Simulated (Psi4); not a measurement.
BSiH3F2: geometry relaxation (part 1 of 2)

- system: BSiH3F2, SMILES FB(F)[SiH3]
- method: PBE0/def2-TZVP, RKS, dispersion D4 (Psi4 1.11)

The geometry comes from this level: own PBE0/def2-TZVP.

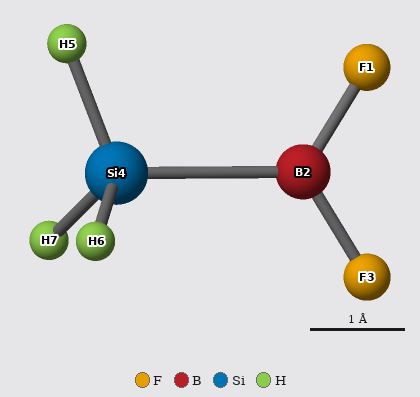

Figure 1. The starting structure (ball-and-stick view, seen at a tilt; atoms are numbered from 1 in the order of the input). Bond lengths as drawn: B–F 1.32 Å, B–Si 2.03 Å and H–Si 1.48 to 1.49 Å.

## Input file (job.in)
```
memory 3300 mb

molecule mol {
  0 1
  F      1.916260    -0.769740     0.809900
  B      0.617340    -0.844080     0.593930
  F      0.002780    -1.894990     1.103440
  Si    -0.401590     0.564240    -0.463950
  H      0.499330     1.662120    -0.895780
  H     -1.491440     1.118810     0.381890
  H     -1.011140    -0.076260    -1.659760
  units angstrom
  symmetry c1
}

set globals {
  basis                   def2-TZVP
  scf_type                df
  geom_maxiter            50
  max_force_g_convergence 0.0002
}

optimize('pbe0-d4')
print_variables()
```

Machine: 2 threads of AMD EPYC (Zen 3), 192 GiB of memory available, shared host.

Launched with:
```bash
psi4 -n 2 job.in job.out
```

## Output
```
Psi4 1.11 release

gradient() will perform analytic gradient computation.

   => Loading Basis Set <=

    Name: DEF2-TZVP
    Role: ORBITAL
    Keyword: BASIS

   => PBE0-D4(BJ,EEQ)ATM: Empirical Dispersion <=

        a1 =       0.400856
        a2 =       5.029288
       alp =      16.000000
        s6 =       1.000000
        s8 =       1.200655
        s9 =       1.000000
        ga =       3.000000
        gc =       2.000000
        wf =       6.000000

         ---------------------------------------------------------
                                   SCF
                              RKS Reference
                        2 Threads,   3147 MiB Core
         ---------------------------------------------------------

  ==> Geometry <==

    Molecular point group: c1
    Full point group: C1

    Geometry (in Angstrom), charge = 0, multiplicity = 1:

       Center              X                  Y                   Z               Mass
    ------------   -----------------  -----------------  -----------------  -----------------
         F            1.541278020287    -0.252196959394     0.463445613430    18.998403162730
         B            0.242358020287    -0.326536959394     0.247475613430    11.009305360000
         F           -0.372201979713    -1.377446959394     0.756985613430    18.998403162730
         SI          -0.776571979713     1.081783040606    -0.810404386570    27.976926534650
         H            0.124348020287     2.179663040606    -1.242234386570     1.007825032230
         H           -1.866421979713     1.636353040606     0.035435613430     1.007825032230
         H           -1.386121979713     0.441283040606    -2.006214386570     1.007825032230

  Running in c1 symmetry.

  Rotational constants: A =      0.31489  B =      0.12160  C =      0.09049 [cm^-1]
  Rotational constants: A =   9440.29697  B =   3645.59856  C =   2712.88131 [MHz]
  Nuclear repulsion =  144.757916761078945

  Charge       = 0
  Multiplicity = 1
  Electrons    = 40
  Nalpha       = 20
  Nbeta        = 20

  ==> Algorithm <==

  SCF Algorithm Type is DF.
  DIIS enabled.
  MOM disabled.
  Fractional occupation disabled.
  Guess Type is SAD.
  Energy threshold   = 1.00e-08
  Density threshold  = 1.00e-08
  Integral threshold = 1.00e-12

  ==> Primary Basis <==

  Basis Set: DEF2-TZVP
    Blend: DEF2-TZVP
    Number of shells: 58
    Number of basis functions: 148
    Number of Cartesian functions: 168
    Spherical Harmonics?: true
    Max angular momentum: 3

  ==> DFT Potential <==

   => LibXC <=

    Version 7.1.2

   => Composite Functional: PBE0-D4BJEEQATM <=

    PBE0-d4bjeeqatm Hyb-GGA Exchange-Correlation Functional

    Deriv               =              1
    GGA                 =           TRUE
    Meta                =          FALSE

    Exchange Hybrid     =           TRUE
    MP2 Hybrid          =          FALSE

   => Exchange Functionals <=

    0.7500   Perdew, Burke & Ernzerhof

   => Exact (HF) Exchange <=

    0.2500               HF

   => Correlation Functionals <=

    1.0000   Perdew, Burke & Ernzerhof

   => LibXC Density Thresholds  <==

    XC_HYB_GGA_XC_PBEH:  1.00E-15

   => Molecular Quadrature <=

    Radial Scheme          =       TREUTLER
    Pruning Scheme         =           NONE
    Nuclear Scheme         =       TREUTLER

    Blocking Scheme        =         OCTREE
    BS radius alpha        =              1
    Pruning alpha          =              1
    Radial Points          =             75
    Spherical Points       =            302
    Total Points           =         152329
    Total Blocks           =           1197
    Max Points             =            256
    Max Functions          =            143
    Weights Tolerance      =       1.00E-15

   => Loading Basis Set <=

    Name: (DEF2-TZVP AUX)
    Role: JKFIT
    Keyword: DF_BASIS_SCF

  ==> Integral Setup <==

  DFHelper Memory: AOs need 0.070 GiB; user supplied 1.843 GiB.
  SCF_SUBTYPE=INCORE selected. In-core MEM_DF algorithm will be used.
  Using in-core AOs.

  ==> MemDFJK: Density-Fitted J/K Matrices <==

    J tasked:                   Yes
    K tasked:                   Yes
    wK tasked:                   No
    Memory [MiB]:              1887
    Algorithm:                 Core
    Schwarz Cutoff:           1E-12
    Mask sparsity (%):       4.3280
    Fitting Condition:        1E-10

   => Auxiliary Basis Set <=

  Basis Set: (DEF2-TZVP AUX)
    Blend: DEF2-UNIVERSAL-JKFIT
    Number of shells: 131
    Number of basis functions: 411
    Number of Cartesian functions: 490
    Spherical Harmonics?: true
    Max angular momentum: 4

  Cached 100.0% of DFT collocation blocks in 0.462 [GiB].

  Minimum eigenvalue in the overlap matrix is 7.4597514180E-04.
  Reciprocal condition number of the overlap matrix is 1.2936130901E-04.
    Using symmetric orthogonalization.

  ==> Pre-Iterations <==

  SCF Guess: Superposition of Atomic Densities via on-the-fly atomic UHF (no occupation information).

   -------------------------
    Irrep   Nso     Nmo
   -------------------------
     A        148     148
   -------------------------
    Total     148     148
   -------------------------

  ==> Iterations <==

                           Total Energy        Delta E     RMS |[F,P]|

   @DF-RKS iter SAD:  -515.00903655809225   -5.15009e+02   0.00000e+00
   @DF-RKS iter   1:  -515.60357540779603   -5.94539e-01   3.64890e-03 DIIS/ADIIS
   @DF-RKS iter   2:  -515.59473456703756    8.84084e-03   4.09395e-03 DIIS/ADIIS
   @DF-RKS iter   3:  -515.69190299950674   -9.71684e-02   6.72106e-04 DIIS/ADIIS
   @DF-RKS iter   4:  -515.69526189702515   -3.35890e-03   5.24549e-05 DIIS
   @DF-RKS iter   5:  -515.69528814642501   -2.62494e-05   1.13549e-05 DIIS
   @DF-RKS iter   6:  -515.69528998404530   -1.83762e-06   3.36600e-06 DIIS
   @DF-RKS iter   7:  -515.69529008614427   -1.02099e-07   9.95902e-07 DIIS
   @DF-RKS iter   8:  -515.69529009108851   -4.94424e-09   5.47683e-07 DIIS
   @DF-RKS iter   9:  -515.69529009302880   -1.94029e-09   7.11510e-08 DIIS
   @DF-RKS iter  10:  -515.69529009306791   -3.91083e-11   3.64483e-09 DIIS
  Energy and wave function converged.

  ==> Post-Iterations <==

   Electrons on quadrature grid:
      Ntotal   =   40.0000125451 ; deviation = 1.255e-05

    Orbital Energies [Eh]
    ---------------------

    Doubly Occupied:

       1A    -66.245102     2A    -24.796278     3A    -24.796118
       4A     -6.893266     5A     -5.329588     6A     -3.662953
       7A     -3.662907     8A     -3.662690     9A     -1.282348
      10A     -1.251602    11A     -0.616346    12A     -0.576320
      13A     -0.561840    14A     -0.520101    15A     -0.506600
      16A     -0.465888    17A     -0.450488    18A     -0.371811
      19A     -0.370162    20A     -0.335681

    Virtual:

      21A     -0.042892    22A      0.026170    23A      0.032092
      24A      0.041879    25A      0.070405    26A      0.086863
      27A      0.106256    28A      0.133536    29A      0.161052
      30A      0.169390    31A      0.183489    32A      0.220266
      33A      0.233642    34A      0.249214    35A      0.308445
      36A      0.319948    37A      0.326225    38A      0.401901
      39A      0.410791    40A      0.418011    41A      0.438374
      42A      0.463147    43A      0.546093    44A      0.569331
      45A      0.572446    46A      0.592776    47A      0.616621
      48A      0.662553    49A      0.676455    50A      0.690190
      51A      0.697532    52A      0.712846    53A      0.750199
      54A      0.817125    55A      0.818124    56A      0.858770
      57A      0.884237    58A      0.903165    59A      0.966467
      60A      0.996252    61A      1.021211    62A      1.035841
      63A      1.045179    64A      1.065511    65A      1.069776
      66A      1.102654    67A      1.165618    68A      1.232201
      69A      1.260721    70A      1.328287    71A      1.357255
      72A      1.359614    73A      1.419841    74A      1.461940
      75A      1.627276    76A      1.654052    77A      1.692599
      78A      1.764585    79A      1.778879    80A      1.817734
      81A      1.856610    82A      1.883612    83A      1.905929
      84A      1.924853    85A      1.982757    86A      1.998711
      87A      2.016007    88A      2.030064    89A      2.066005
      90A      2.079118    91A      2.141110    92A      2.199784
      93A      2.210171    94A      2.287165    95A      2.320816
      96A      2.388418    97A      2.411820    98A      2.441224
      99A      2.480839   100A      2.518072   101A      2.644390
     102A      2.731545   103A      2.749877   104A      2.751886
     105A      2.810780   106A      2.857369   107A      2.858770
     108A      2.936500   109A      2.984907   110A      3.453853
     111A      3.531876   112A      3.566537   113A      3.785185
     114A      3.883178   115A      3.988852   116A      4.173380
     117A      4.374124   118A      6.200010   119A      6.230567
     120A      6.414089   121A      6.844313   122A      6.849125
     123A      6.862048   124A      6.862959   125A      6.888497
     126A      6.941318   127A      7.012334   128A      7.013568
     129A      7.059959   130A      7.065202   131A      7.077114
     132A      7.167530   133A      7.358975   134A      7.407632
     135A      8.304225   136A      8.395303   137A      8.418396
     138A      8.441880   139A      8.728701   140A      8.805880
     141A      8.854426   142A      8.908214   143A      8.949877
     144A      8.951331   145A     11.017808   146A     15.051851
     147A     57.100052   148A     57.336322

    Final Occupation by Irrep:
              A
    DOCC [    20 ]
    NA   [    20 ]
    NB   [    20 ]

  @DF-RKS Final Energy:  -515.69529009306791

   => Energetics <=

    Nuclear Repulsion Energy =            144.7579167610789455
    One-Electron Energy =               -1003.0487185529843828
    Two-Electron Energy =                 377.9658450641803711
    DFT Exchange-Correlation Energy =     -35.3670897554493848
    Empirical Dispersion Energy =          -0.0032436098935395
    VV10 Nonlocal Energy =                  0.0000000000000000
    Total Energy =                       -515.6952900930679107

Computation Completed

Properties will be evaluated at   0.000000,   0.000000,   0.000000 [a0]

Properties computed using the SCF density matrix

 Multipole Moments:

 ------------------------------------------------------------------------------------
     Multipole            Electronic (a.u.)      Nuclear  (a.u.)        Total (a.u.)
 ------------------------------------------------------------------------------------

 L = 1.  Multiply by 2.5417464519 to convert [e a0] to [Debye]
 Dipole X            :          4.1095316           -4.2834974           -0.1739658
 Dipole Y            :         -5.6018174            5.8634075            0.2615901
 Dipole Z            :          4.2261468           -4.4170751           -0.1909282
 Magnitude           :                                                    0.3676236

 ------------------------------------------------------------------------------------

	total time  =          8 seconds =       0.13 minutes

         ------------------------------------------------------------
                                   SCF GRAD
         ------------------------------------------------------------

  ==> Geometry <==

    Molecular point group: c1
    Full point group: C1

    Geometry (in Angstrom), charge = 0, multiplicity = 1:
```

Timing: the Psi4 run behind this (7 atoms in its input) took 13 s (wall time) on 2 threads of AMD EPYC 7R43 (Zen 3). The machine was shared with other jobs.
